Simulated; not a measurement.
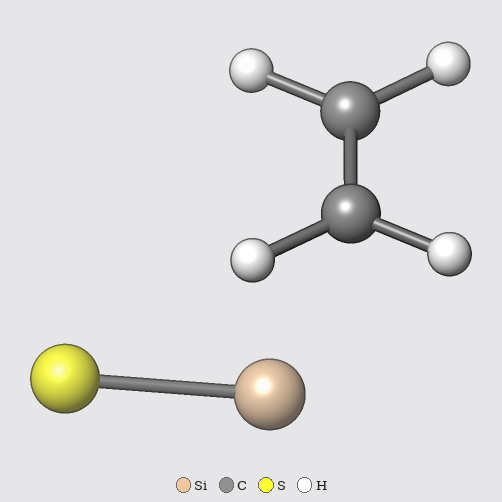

Rendered structure (ball-and-stick style). Every bond is drawn as one stick, whatever its order.

The computed structure is the end point of a PBE0-D4/def2-TZVP optimisation. No frequency run is at hand to confirm it as a minimum.

Description:

It has 8 atoms: 2 carbon, 4 hydrogen, 1 sulfur and 1 silicon (C₂H₄SSi). Judged by distances it falls into 2 fragments: SiS, C2H4. The point group is Cs. Coordination: 2 C trigonal planar.

Cost: the PBE0-D4/def2-TZVP run behind this (8 atoms in its input) took 30 s of wall time on 2 threads of Arm Neoverse V1. The host was shared with other jobs. The program was a development build.
